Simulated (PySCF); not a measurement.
```xyz
18
charge 0, multiplicity 1
C     2.4956   -0.3292    0.3935
C     1.5871    0.3854   -0.5773
F     1.8560   -0.0644   -1.8356
F     1.8964    1.7115   -0.5671
C     0.1143    0.2068   -0.2876
C    -0.5809    1.1624    0.4547
C    -1.9265    0.9647    0.7596
C    -2.5821   -0.1855    0.3242
C    -1.8894   -1.1379   -0.4232
C    -0.5451   -0.9427   -0.7297
H     3.5402   -0.1673    0.0919
H     2.2770   -1.4052    0.3915
H     2.3412    0.0620    1.4076
H    -0.0652    2.0665    0.7834
H    -2.4674    1.7176    1.3377
H    -3.6370   -0.3389    0.5638
H    -2.4015   -2.0367   -0.7746
H    -0.0034   -1.6789   -1.3277
```

Work out the structure from the coordinates.

Formula C8H8F2. SMILES: `CC(F)(F)c1ccccc1`. Independent rings (smallest set): 1 of 6 members, 1 of them aromatic. Among its groups: C–F bond. Coordination: 2 C tetrahedral; 6 C trigonal planar.

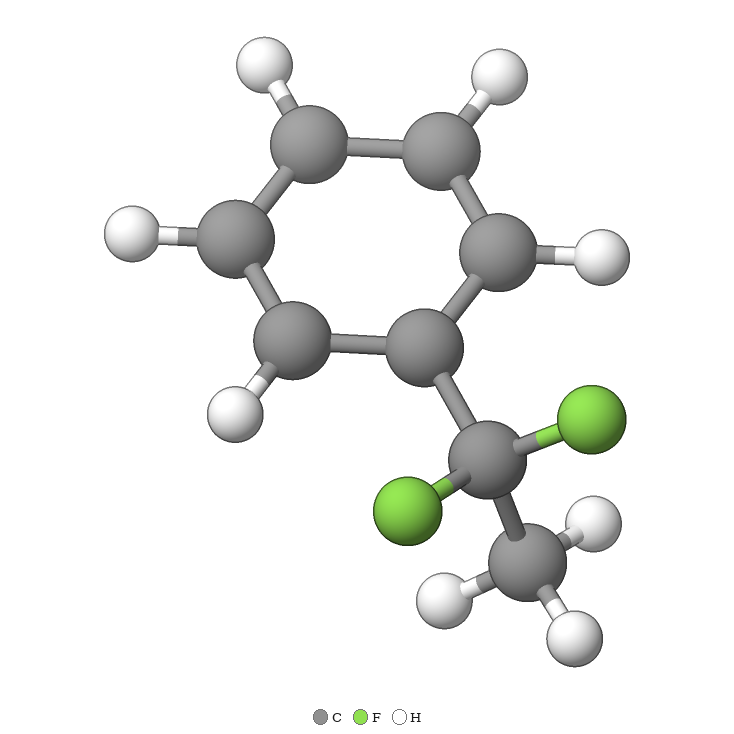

Figure made from data computed with PySCF.

Cost: the WP04/pcSseg-1 NMR shielding run behind this (18 atoms in its input) took 33 s of wall time on one thread (processor not recorded).
